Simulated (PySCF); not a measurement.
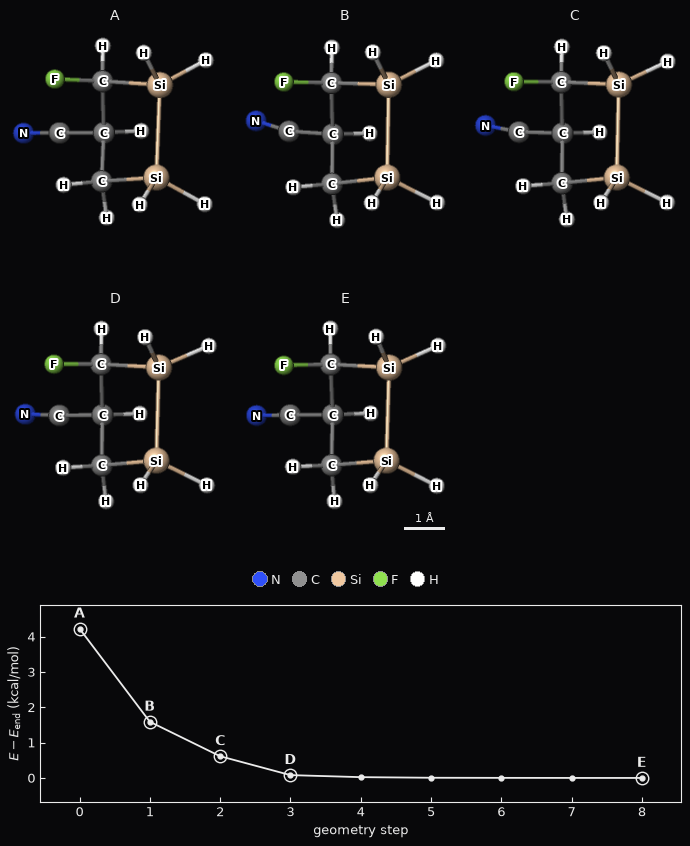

Frames of a relaxation of C4H8FNSi2, marked on the history of the run. The picture is a ball-and-stick view, seen from a free direction.

The start comes from GFN2-xTB. Its atoms were then displaced at random by about 0.01 Å.

Level of theory: PBE0-D3(BJ)/def2-SVP geometry optimisation, gas phase in PySCF. 

Question: Describe the path.

Answer: The energy falls by 4.23 kcal/mol in 8 geometry steps. The N atom moves most after the best rigid fit: 0.14 Å. Largest moves by element: N 0.14 Å, H 0.09 Å, F 0.09 Å, C 0.07 Å, Si 0.04 Å. Some distances before and after: C–C 1.489 → 1.543 Å, H–Si 1.451 → 1.489 Å, H–Si 1.465 → 1.496 Å, C–H 1.073 → 1.101 Å. Among the angles between lasting bonds that change: Si–Si–H 117.8° → 113.8°, C–Si–H 105.4° → 109.4°, C–Si–H 107.0° → 110.2°. From step 0 to 1: the N atom moves most (0.32 Å), energy −2.64 kcal/mol. From step 1 to 2: the N atom moves most (0.12 Å), energy −0.98 kcal/mol. From step 2 to 3: the N atom moves most (0.15 Å), energy −0.53 kcal/mol. From step 3 to 8: the N atom moves most (0.05 Å), energy −0.08 kcal/mol.

| step | E − E(0), kcal/mol |
| --- | --- |
| 0 | 0.00 |
| 1 | -2.64 |
| 2 | -3.61 |
| 3 | -4.15 |
| 4 | -4.20 |
| 5 | -4.22 |
| 6 | -4.22 |
| 7 | -4.23 |
| 8 | -4.23 |

Cost: the PBE0-D3(BJ)/def2-SVP geometry optimisation behind this (16 atoms in its input) took 1.7 min on one thread of Intel Xeon Platinum 8488C, with a peak memory of 0.77 GiB. The host was shared with other jobs.
